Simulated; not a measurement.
# HfO2 (model cell, started as fluorite): from the cell to its phonons, part 2 of 2

How does HfO2 (model cell, started as fluorite) vibrate, and is this structure a minimum?

DFT PBEsol, scalar-relativistic, plane waves, PAW; PAW set soft_1.

So far. Step 3 (Relaxing to small forces for the phonons): The forces vanish by symmetry and the pressure is 0.004 GPa, within the tolerances set. The cell now holds 10.70 Å³/atom. The relaxed cell has a = 5.044 Å (conventional setting).

## Step 4: Zone-centre response

The zone centre comes first: it holds the modes that light can see, as far as symmetry allows. The response to a homogeneous field gives the Born charges and the dielectric tensor.

Contents of input.yaml:

```yaml
crystal:
  lattice:
    - [0.0, 2.5222483991, 2.5222483991]
    - [2.5222483991, 0.0, 2.5222483991]
    - [2.5222483991, 2.5222483991, 0.0]
  atoms:
    - { symbol: Hf, position: [0.0, 0.0, 0.0] }
    - { symbol: O, position: [0.25, 0.25, 0.25] }
    - { symbol: O, position: [0.75, 0.75, 0.75] }
kpoints:
  mp_grid: { grid: [8, 8, 8] }
hamiltonian:
  xc: pbesol
  pseudopotentials: { kind: paw, paw: { folder: soft_1 }, xc_functional: pbe }
scf:
  occupations: { method: fixed }
output:
  eigenvalues: true
phonons:
  method: dfpt
  dielectric: true
  rigid_motions: translations
```

Launch:

```sh
$ dft run input.yaml --threads 8 --pin off --max-ram 16384MiB --backend cpu --events-out ev --progress --plain --runs-dir out
```

Numbers of over 12 decimals in the logs are rounded to 6 here.

Log:

```text
[...]
Crystal: 3 atoms, lattice volume = 32.092 Å³
Basis set: ecut = 420 eV, 609 PW (Γ), exchange–correlation on 48×48×48 points (8 copies of the dense FFT grid, shifted against one another)
Bands: 23, of which v1, the nominal top of the filled ones, is band 19 counted from 1 (18 counted from 0)
Symmetry: 48 space group operations
k-points: 95 of 512 (irreducible under 4 space group operations, time reversal used)
[...]
SCF iter   1: F=—  HF=-16726.434866 eV  |F-HF|=—  |Δ(HF+E_count)|=         —  Δρ=9.04e-2  dr2=1.92e0  ethr=3.10e-3  ⟨swp⟩=4.1  Hψ=7191  notcnv=0  defer=182
[...]
SCF iter  10: F=-16725.850659 eV  HF=-16725.850659 eV  |F-HF|=3.64e-12  |Δ(HF+E_count)|=  1.82e-11  Δρ=2.90e-8  dr2=1.52e-13  ethr=1.00e-12  ⟨swp⟩=6.4  Hψ=11023  notcnv=0
SCF 1 converged in 10 iterations: F = -16725.850659 eV  dr2 = 1.52e-13
[...]
DFPT response loops at Γ: preconditioner auto → none (the input reference at scf.mixing.eps_inf says where Resta's filter doesn't serve); β = 0.50; Broyden in place of MSR1
SCF converged after 10 iterations
Free energy (F): -16725.850659 eV
[...]
Internal energy: -16725.850659 eV  (E = F + TS)
E sigma→0 (E₀):  -16725.850659 eV
Fermi energy:    14.968410 eV
[...]
--- Band table (eV; the first three rows and the last of 95) ---
  k-point 0: bands = [... 15 lower, 9.4161, 14.3344, 14.3344, 14.3344, 18.7762, 18.7762, 20.6748, 25.5709]
  k-point 1: bands = [... 15 lower, 9.8689, 13.8623, 14.0326, 14.0326, 19.0823, 19.0823, 21.2895, 24.8264]
  k-point 2: bands = [... 15 lower, 10.8978, 12.9269, 13.4937, 13.4937, 19.5350, 19.5350, 21.9329, 24.2586]
  k-point 94: bands = [... 15 lower, 12.3104, 12.3104, 13.4791, 14.7537, 19.7376, 20.1014, 22.1288, 22.1288]
--- Phonons (Γ-DFPT): 2 representative perturbations + reference, on 95 of 512 k-points (Σ response iterations 9) ---
  k mesh reduced under 4 symmetry operations, with k and −k counted as one. Each operation leaves every solved perturbation unchanged. A smaller set is not considered because the run solves the response to a homogeneous field
  ASR residual: 8.612e-6 → 0.000e0 eV/Å²; symmetrization residual: 5.847e-7 eV/Å²
  ASR residual per site (eV/Å²): 8.61e-6 5.89e-6 5.89e-6
  Γ frequencies (cm⁻¹): 0.00 0.00 0.00 236.32 236.32 236.32 580.26 580.26 580.26
  ε∞ (high-frequency dielectric tensor):
        5.379540     0.000000    -0.000000
        0.000000     5.379540     0.000000
        0.000000     0.000000     5.379540
  ε⁰ (static dielectric tensor: ions relaxed, cell fixed):
       36.695044     0.000000    -0.000000
        0.000000    36.695044     0.000000
       -0.000000     0.000000    36.695044
  ε⁰ − ε∞ (ionic part):
       31.315504     0.000000    -0.000000
        0.000000    31.315504     0.000000
       -0.000000     0.000000    31.315504
  softest optical mode at Γ: 236.32 cm⁻¹; the repairs (sum rule, projections) moved no ω² at Γ by more than (0.44 cm⁻¹)²
  Born effective charges Z* (e; rows j = field, columns β = displacement):
    site 0:
         5.56318   -0.00000    0.00000
         0.00000    5.56318    0.00000
        -0.00000   -0.00000    5.56318
    site 1:
        -2.78159    0.00000   -0.00000
        -0.00000   -2.78159    0.00000
        -0.00000    0.00000   -2.78159
    site 2:
        -2.78159    0.00000   -0.00000
         0.00000   -2.78159   -0.00000
         0.00000    0.00000   -2.78159
  Z* charge neutrality: 9.369e-6 e pre-enforcement
  k-mesh period / interband length: 28.5 Å / 1.37 Å = 20.90 at k = (0.0000, 0.0000, 0.0000), direct gap 4.442 eV — 14 or more, which is no proof of convergence
  optical modes at Γ without the LO–TO term, one row a degenerate level:
      ω (cm⁻¹)  modes    IR ((D/Å)²/amu)
        236.32      3            78.9445
        580.26      3             0.0000
  optical modes at Γ + LO–TO along q̂ = [1.0000, 0.0000, 0.0000]:
      ω (cm⁻¹)  modes    IR ((D/Å)²/amu)
        236.32      2            52.6297
        580.26      3             0.0000
        617.21      1            26.3148
  optical modes at Γ + LO–TO along q̂ = [0.0000, 1.0000, 0.0000]:
      ω (cm⁻¹)  modes    IR ((D/Å)²/amu)
        236.32      2            52.6297
        580.26      3             0.0000
        617.21      1            26.3148
  optical modes at Γ + LO–TO along q̂ = [0.0000, 0.0000, 1.0000]:
      ω (cm⁻¹)  modes    IR ((D/Å)²/amu)
        236.32      2            52.6297
        580.26      3             0.0000
        617.21      1            26.3148
```

Elapsed: 6 s, on 8 threads of Arm Neoverse V2, shared host; peak memory 0.58 GiB.

Numbers from this step:

```yaml
sum_rule_residual_before_enforcement: 8.61e-6 eV/Å²
miss_of_the_charge_sum_rule: 9.37e-6 e
point_group: m-3m
highest_optical_mode_at_the_zone_centre_no_lo_to_term: 580.3 cm⁻¹
lowest_optical_zone_centre_mode: 236.3 cm⁻¹
mean_high_frequency_dielectric_constant: 5.380
largest_born_charge_third_of_the_trace: 5.563 e
mean_static_dielectric_constant: 36.70
top_of_the_zone_centre_spectrum_with_the_field: 617.2 cm⁻¹
```

Without the LO-TO term. Patterns of degenerate modes are one choice out of their space. Modes at Γ, with each element's share of the kinetic energy:

```
mode  frequency (cm⁻¹)  symmetry  Hf %  O %
   1               0.0  acoustic    85   15
   2               0.0  acoustic    85   15
   3               0.0  acoustic    85   15
   4             236.3       T1u    15   85
   5             236.3       T1u    15   85
   6             236.3       T1u    15   85
   7             580.3       T2g     0  100
   8             580.3       T2g     0  100
   9             580.3       T2g     0  100
```

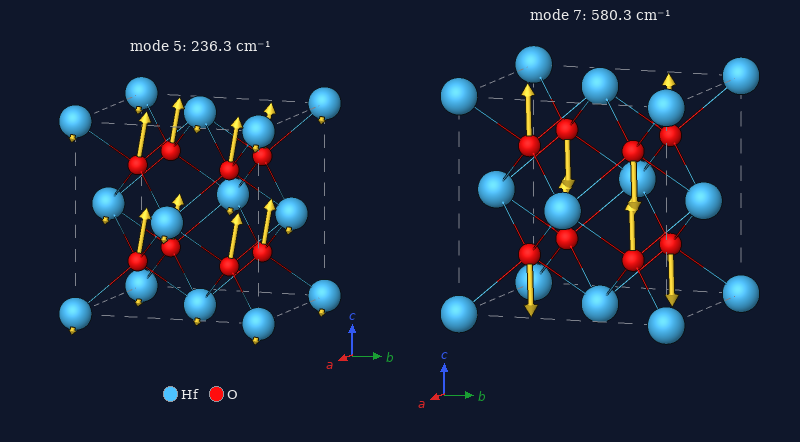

Displacement patterns of modes 5 and 7 at Γ; arrows are exaggerated. Some periodic images of atoms are drawn too.

Optical modes at the zone centre, without and with the macroscopic field of the longitudinal modes; each column is sorted by frequency, so a row need not hold one and the same mode. Modes with and without the field, by row:

```
rank among optical modes  no field (cm⁻¹)  q along (1, 0, 0) (cm⁻¹)
                       1            236.3                     236.3
                       2            236.3                     236.3
                       3            236.3                     580.3
                       4            580.3                     580.3
                       5            580.3                     580.3
                       6            580.3                     617.2
```

Born charge (rows field, columns displacement) (e), principal values of the symmetric part by kind of site:

```
atom  atoms with these values    low  middle   high   mean
 Hf1                        1   5.56    5.56   5.56   5.56
  O2                        2  -2.78   -2.78  -2.78  -2.78
```

In full for Hf1:

```
5.56 0.00 0.00
0.00 5.56 0.00
0.00 0.00 5.56
```

High-frequency dielectric tensor:

```
5.38 0.00 0.00
0.00 5.38 0.00
0.00 0.00 5.38
```

Static dielectric tensor (ions relaxed, fixed cell):

```
36.70  0.00  0.00
 0.00 36.70  0.00
 0.00  0.00 36.70
```

Transverse modes. Infrared lines, with heights relative to the strongest:

```
position (cm⁻¹)  label  relative intensity
            236    T1u                 100
            580    T2g                 0.0
```

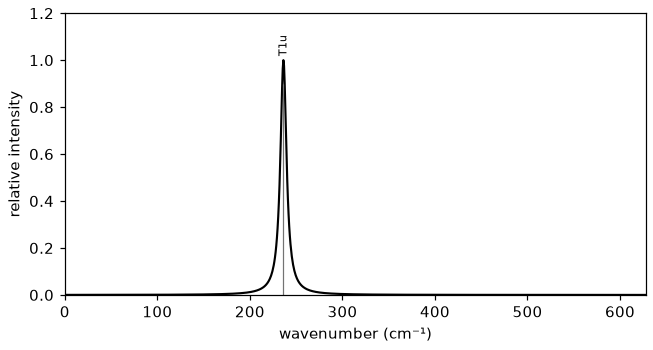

The infrared spectrum, broadened with Lorentzians of width 8 cm⁻¹; bars mark the lines.

Before it was imposed, the acoustic sum rule was missed by 8.6e-6 eV/Å² and the charge sum rule by 9.4e-6 e. Small misses are needed for a sound result but don't prove that mesh and cutoff are converged. The lowest optical mode is real, 236 cm⁻¹.

## Step 5: Response at finite wavevector

Stability and thermal properties need the whole zone. Linear response on a 4×4×4 q mesh gives force constants as far as a supercell of that size would, and the tensors from the zone-centre run are typed in so that the long-range dipole term is interpolated apart.

input.yaml, the sections that differ from step 4:

```yaml
phonons:
  method: dfpt
  qmesh: [4, 4, 4]
  temperatures: { t_max: 1000, t_step: 50 }
  qpath:
    path:
      - [[0.0, 0.0, 0.0], [0.5, 0.0, 0.5], [0.625, 0.25, 0.625]]
      - [[0.375, 0.375, 0.75], [0.0, 0.0, 0.0], [0.5, 0.5, 0.5], [0.5, 0.25, 0.75], [0.5, 0.0, 0.5]]
    npoints: 10
  non_analytic_term:
    high_frequency_dielectric_tensor: [[5.3795, 0.0, 0.0], [0.0, 5.3795, 0.0], [0.0, 0.0, 5.3795]]
    born_effective_charges:
      - { species: Hf, tensor: [[5.5632, 0.0, 0.0], [0.0, 5.5632, 0.0], [0.0, 0.0, 5.5632]] }
      - { species: O, tensor: [[-2.7816, 0.0, 0.0], [0.0, -2.7816, 0.0], [0.0, 0.0, -2.7816]] }
      - { species: O, tensor: [[-2.7816, 0.0, 0.0], [0.0, -2.7816, 0.0], [0.0, 0.0, -2.7816]] }
    source: "zone-centre run at this cell"
# crystal, kpoints, hamiltonian, scf, output: as in step 4
```

Log:

```text
Warning: phonons: the dynamical matrix that this run interpolates holds no multipole term above the dipole-dipole one, and a site of this crystal is no centre of inversion, so its interpolated transverse optical and acoustic branches and sound speeds can stay off near Gamma, and the density of states and the thermodynamics with them. What a run solves at a wave vector of phonons.qpoints, Gamma apart, where the deck admits one, is free of this, and under fd what a larger phonons.supercell samples
[...]
Crystal: 3 atoms, lattice volume = 32.092 Å³
Basis set: ecut = 420 eV, 609 PW (Γ), exchange–correlation on 48×48×48 points (8 copies of the dense FFT grid, shifted against one another)
Bands: 23, of which v1, the nominal top of the filled ones, is band 19 counted from 1 (18 counted from 0)
Symmetry: 48 space group operations
k-points: 29 of 512
[...]
SCF iter   1: F=—  HF=-16726.434862 eV  |F-HF|=—  |Δ(HF+E_count)|=         —  Δρ=9.04e-2  dr2=1.92e0  ethr=3.10e-3  ⟨swp⟩=4.2  Hψ=2195  notcnv=0  defer=56
[...]
SCF iter  10: F=-16725.850659 eV  HF=-16725.850659 eV  |F-HF|=7.28e-12  |Δ(HF+E_count)|=  2.18e-11  Δρ=4.09e-8  dr2=3.27e-13  ethr=1.00e-12  ⟨swp⟩=6.9  Hψ=4415  notcnv=0
SCF 1 converged in 10 iterations: F = -16725.850659 eV  dr2 = 3.27e-13
[...]
NSCF: frozen V_eff on 29 k-points
[...]
DFPT response loops at q = (0, 0, 0) (fractional): preconditioner auto → none (the input reference at scf.mixing.eps_inf says where Resta's filter doesn't serve); β = 0.50; Broyden in place of MSR1
[...]
SCF converged after 10 iterations
Free energy (F): -16725.850659 eV
[...]
Internal energy: -16725.850659 eV  (E = F + TS)
E sigma→0 (E₀):  -16725.850659 eV
Fermi energy:    14.968409 eV
[...]
--- Band table (eV; the first three rows and the last of 29) ---
  k-point 0: bands = [... 15 lower, 9.4161, 14.3344, 14.3344, 14.3344, 18.7762, 18.7762, 20.6748, 25.5709]
  k-point 1: bands = [... 15 lower, 9.8689, 13.8623, 14.0326, 14.0326, 19.0823, 19.0823, 21.2895, 24.8264]
  k-point 2: bands = [... 15 lower, 10.8978, 12.9269, 13.4937, 13.4937, 19.5350, 19.5350, 21.9329, 24.2586]
  k-point 28: bands = [... 15 lower, 12.3104, 12.3104, 13.4791, 14.7537, 19.7376, 20.1014, 22.1288, 22.1288]
--- Phonons (Γ-DFPT): 2 representative perturbations + reference (Σ response iterations 7) ---
  ASR residual: 1.725e-5 → 0.000e0 eV/Å²; symmetrization residual: 9.843e-8 eV/Å²
  ASR residual per site (eV/Å²): 8.92e-6 1.72e-5 1.72e-5
  Γ frequencies (cm⁻¹): 0.00 0.00 0.00 236.32 236.32 236.32 580.26 580.26 580.26
--- Phonons (arbitrary-q DFPT): 8 irreducible q on the 4×4×4 mesh ---
  q = [0.0000, 0.0000, 0.0000] (star 1, of the zone-centre solve; hermiticity 1.74e-8, symmetrization 1.71e-12): -0.00 0.00 0.00 236.32 236.32 236.32 580.26 580.26 580.26
  q = [0.0000, 0.0000, 0.2500] (star 8, 2 solved perturbations on 288 of 512 k-point pairs; hermiticity 6.64e-8, symmetrization 3.15e-10): 77.05 77.05 146.63 320.27 320.27 537.53 555.53 555.53 605.68
[...]
q = [0.0000, 0.2500, 0.2500] (star 6, 4 solved perturbations in 528 linear systems a pass and spin channel, the states on 164 of 512 k-point pairs; hermiticity 1.65e-8, symmetrization 4.27e-9): 75.56 75.56 197.30 251.80 251.80 432.81 574.78 574.78 653.80
[...]
sum rule: each row above includes the acoustic sum rule's correction from the zone centre's row sums; it moved no ω² by more than (0.54 cm⁻¹)²
  mesh force constants: q→R imaginary residual 5.83e-18; ASR residual 1.725e-5 → 0.000e0 eV/Å²; symmetrization residual 8.882e-15 eV/Å²
  interpolated dispersion: 63 rows × 9 modes
  density of states and harmonic sums: on the 24×24×24 q-mesh, interpolated from the force constants of a 4×4×4 supercell (with the dipole–dipole term of supplied tensors)
  largest difference from the sums on the solved wave vectors: F 2.12e-2 eV, S 2.83e-5 and C_V 7.70e-6 eV/K
  zero-point energy: 0.193382 eV/cell   skipped modes (ω ≤ 0): 54, of them read as no rigid motion or as one in doubt: 51 (1.057e-1 modes/cell left out, lowest -220.62 cm⁻¹)   left out of the sums: 1.18e-2 of the cell's modes: C_V's classical limit lies that fraction below 3 k_B per atom; for a crystal, a wire or a layer, F and S can be off by more, and a phonons.interpolated_qmesh denser along its periods is the remedy for the sampling
```

The job ended after 53 s (8 threads; peak memory 1.3 GiB; 6.5 min of CPU time).

This step gave:

```yaml
sum_rule_residual_before_enforcement: 1.72e-5 eV/Å²
lowest_frequency_on_the_path: -220.6 cm⁻¹
highest_frequency_on_the_path_or_at_a_solved_wavevector: 691.1 cm⁻¹
lowest_mode_on_the_q_mesh_acoustic_modes_at_gamma_apart: -220.6 cm⁻¹
```

Frequencies (cm⁻¹) solved at each irreducible wavevector; negative means imaginary. Frequencies by wavevector, by row:

```
q in reciprocal lattice units  star  mode 1  mode 2  mode 3  mode 4  mode 5  mode 6  mode 7  mode 8  mode 9
                        0 0 0     1       0       0       0   236.3   236.3   236.3   580.3   580.3   580.3
                     0 0 0.25     8      77      77   146.6   320.3   320.3   537.5   555.5   555.5   605.7
                     0 0 -0.5     4    88.3    88.3     193   403.1   403.1   499.7   515.8   515.8   588.8
                  0 0.25 0.25     6    75.6    75.6   197.3   251.8   251.8   432.8   574.8   574.8   653.8
                  0 0.25 -0.5    24      92   124.5   190.8   265.2     344     351     543     568   655.1
                 0 0.25 -0.25    12    89.3   118.5   190.4   220.6   424.7   455.4   477.9   583.6     630
                  0 -0.5 -0.5     3  -220.6    96.6    96.6   254.6   307.9   307.9   560.5   560.5   691.1
              0.25 -0.5 -0.25     6   -30.9   100.1   185.9   185.9   238.8   464.1   464.1   601.9   664.1
```

Interpolated from a 4×4×4 q mesh, with the LO-TO term (at Γ the limit along the path; where Γ stands inside the path, tables give the limit on arrival). Phonon branches along the path, in cm⁻¹:

```
    point  branch 1  branch 2  branch 3  branch 4  branch 5  branch 6  branch 7  branch 8  branch 9
        Γ         0         0         0       236       236       580       580       580       617
        X      -221        97        97       255       308       308       560       560       691
        U       -88        92       151       214       329       371       535       572       672
jump to K       -88        92       151       214       329       371       535       572       672
        Γ         0         0         0       236       236       580       580       580       617
        L        88        88       193       403       403       500       516       516       589
        W       -31       100       186       186       239       464       464       602       664
        X      -221        97        97       255       308       308       560       560       691
```

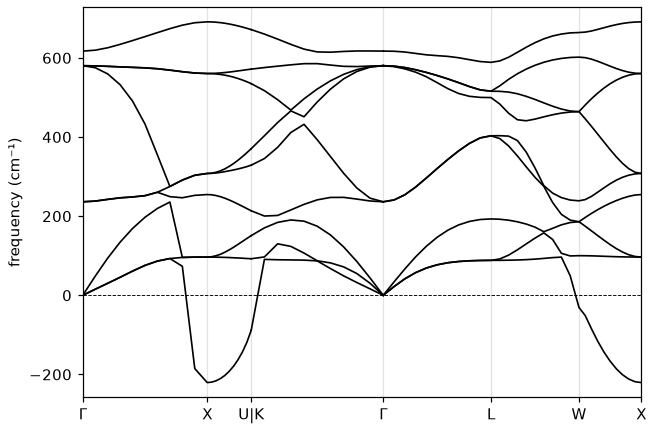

Phonon branches along the path.

The phonon density of states has structure finer than the step of the table below, so its rows give means over 50 cm⁻¹, whole bins alone (the curve runs from -225 to 695 cm⁻¹). Peaks (cm⁻¹: height): 95.0: 0.0642, 185.0: 0.0290, 575.0: 0.0462, 615.0: 0.0142.

Tetrahedra on a 24×24×24 mesh, mean over bins of 10 cm-1. Interpolated from a 4×4×4 q mesh. Table of phonon density of states by wavenumber; means over each step:

```
wavenumber (cm⁻¹)  phonon density of states (1/cm⁻¹/cell)
             -200                                  3.2e-4
             -150                                  6.0e-4
             -100                                  5.5e-4
              -50                                  4.3e-4
                0                                  5.8e-4
               50                                 0.00442
              100                                  0.0307
              150                                  0.0108
              200                                  0.0152
              250                                  0.0129
              300                                  0.0124
              350                                  0.0101
              400                                 0.00987
              450                                 0.00797
              500                                  0.0112
              550                                  0.0207
              600                                  0.0169
              650                                  0.0127
```

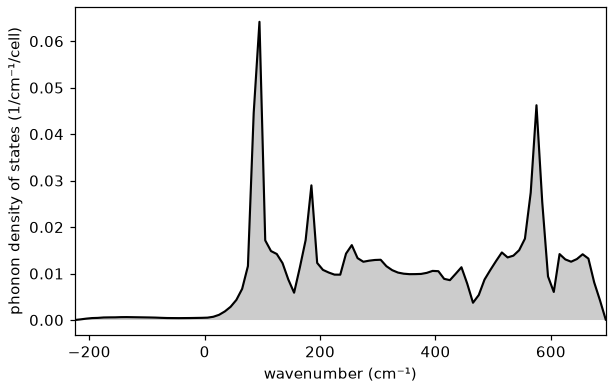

Phonon density of states, plotted against wavenumber.

The partial phonon density of states has structure finer than the step of the table below, so its rows give means over 50 cm⁻¹, whole bins alone (the curve runs from -226 to 721 cm⁻¹). Peaks (cm⁻¹: height): Hf 89.9: 0.0552, 185.2: 0.0205; O 256.7: 0.0132, 572.3: 0.0375, 655.7: 0.0137.

Phonopy on the run's constants, 19x19x19 mesh, Gaussian sigma 6.8 cm-1. Interpolated from a 4×4×4 q mesh. The partial phonon density of states by wavenumber; means over each step; values in 1/cm⁻¹/cell:

```
wavenumber (cm⁻¹)       Hf        O
             -200        0   3.4e-4
             -150   7.0e-6   5.9e-4
             -100   2.1e-5   6.4e-4
              -50   3.6e-5   4.4e-4
                0   1.4e-4   2.5e-4
               50  0.00399   5.8e-4
              100   0.0289  0.00166
              150  0.00967  0.00149
              200   0.0125  0.00248
              250  0.00312  0.00978
              300   5.5e-4   0.0117
              350   2.9e-4  0.00973
              400   1.5e-4  0.00978
              450   1.0e-4  0.00796
              500   2.8e-5   0.0111
              550   2.3e-5   0.0206
              600   3.0e-4   0.0168
              650   2.5e-4   0.0123
```

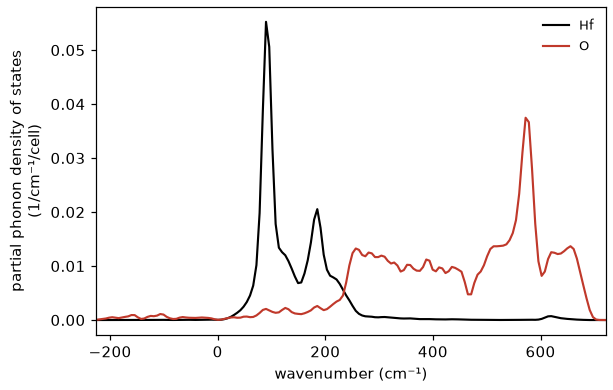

Partial phonon density of states, plotted against wavenumber.

Symmetry leaves 8 wavevectors to solve. The lowest mode among them, the acoustic zeros apart, lies at q = (0, -0.5, -0.5) and is imaginary, 220.6i cm⁻¹, so the energy falls along it.

## Step 6: What came out

```yaml
space_group_after_relaxation_within_0p01_a: Fm-3m
volume_per_atom: 10.7 Å³
gap_on_the_k_mesh: 3.69 eV
highest_optical_mode_at_the_zone_centre_no_lo_to_term: 580 cm⁻¹
top_of_the_zone_centre_spectrum_with_the_field: 617 cm⁻¹
lowest_optical_zone_centre_mode: 236 cm⁻¹
mean_high_frequency_dielectric_constant: 5.38
mean_static_dielectric_constant: 36.7
largest_born_charge_third_of_the_trace: 5.56 e
lowest_mode_on_the_q_mesh_acoustic_modes_at_gamma_apart: -221 cm⁻¹
highest_frequency_on_the_path_or_at_a_solved_wavevector: 691 cm⁻¹
imaginary_modes_on_the_4x4x4_q_mesh: yes
```

In words: Modes are clearly imaginary (beyond 10i cm⁻¹) at 2 of the 8 irreducible wavevectors, most at q = (0, -0.5, -0.5) (220.6i cm⁻¹), so this structure is not a minimum of the energy. Without the field, the optical modes at Γ span 236 to 580 cm⁻¹. The highest mode in this list at Γ, 580.3 cm⁻¹, is mostly motion of O (100 % of the kinetic energy). With the macroscopic field of the longitudinal modes the top of the zone-centre spectrum lies at 617 cm⁻¹, against 580 cm⁻¹ without it. Lattice motion raises the mean dielectric constant from 5.380 to 36.70. The strongest infrared line is at 236 cm⁻¹. The program warns that the interpolation holds no quadrupole term, so branches close to Γ can be off in this crystal. Spin-orbit coupling is left out, which can matter for the heavy elements here. The PAW files were made for PBE and serve the other functionals too. The starting cell was built on a prototype and not taken from a measurement, so the phase need not exist. These are harmonic frequencies at zero temperature: anharmonic shifts, linewidths and thermal expansion are left out.

[Logs are printed without paths, hosts, clocks, repeated set-up lines and the standing remarks that a program may print on its own settings, such as how far it seeks lower states.]

[Hosts, paths, dates, database ids (printed as entryN), source tags and the programs' standing remarks are cut or masked in the printed files.]
